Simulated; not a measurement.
# K on Ni(100): the work function

The potential energy of an electron, averaged over planes parallel to the surface, for a clean slab of Ni(100) and one with K on its upper face (PBE). Zero is each slab's Fermi level.

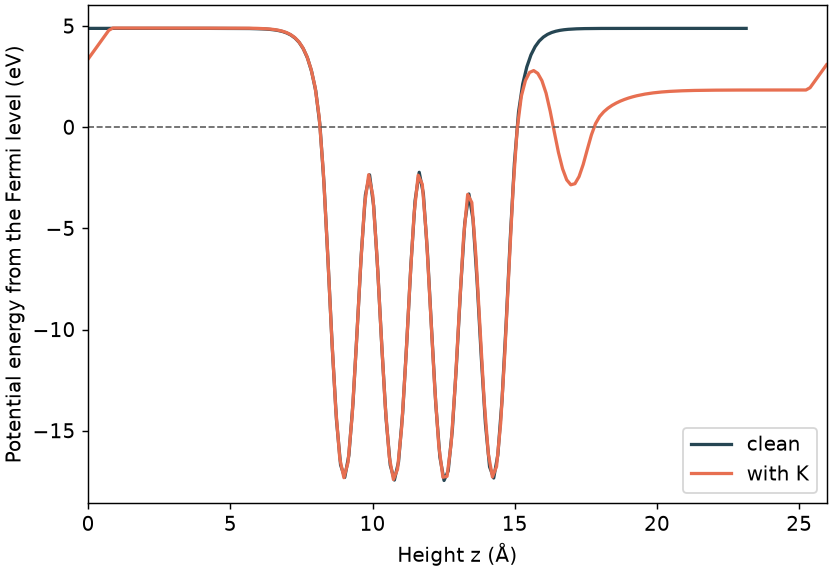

There is one K atom to 24.8 Å² of surface. K lowers the work function of the covered face from 4.88 to 1.84 eV; the bare lower face of the same slab stays at 4.90 eV. A drop means that the layer carries a dipole with its positive end outwards, of 0.42 e Å for each adsorbate. The slopes at the cell's edges are the counter-step of the dipole correction.

Unless a measurement is named, the values are calculated.

Wall times of the underlying runs (PBE, spin-polarised, cutoff 420 eV), all on 4 threads of Arm Neoverse V1, shared host:

| run | formula | atoms | k-mesh | wall time |
| --- | --- | --- | --- | --- |
| relaxation of atoms | Ni | 4 | 12×12×1 | 44 s |
| relaxation of atoms and DOS | KNi16 | 17 | 6×6×1 | 8.9 min |
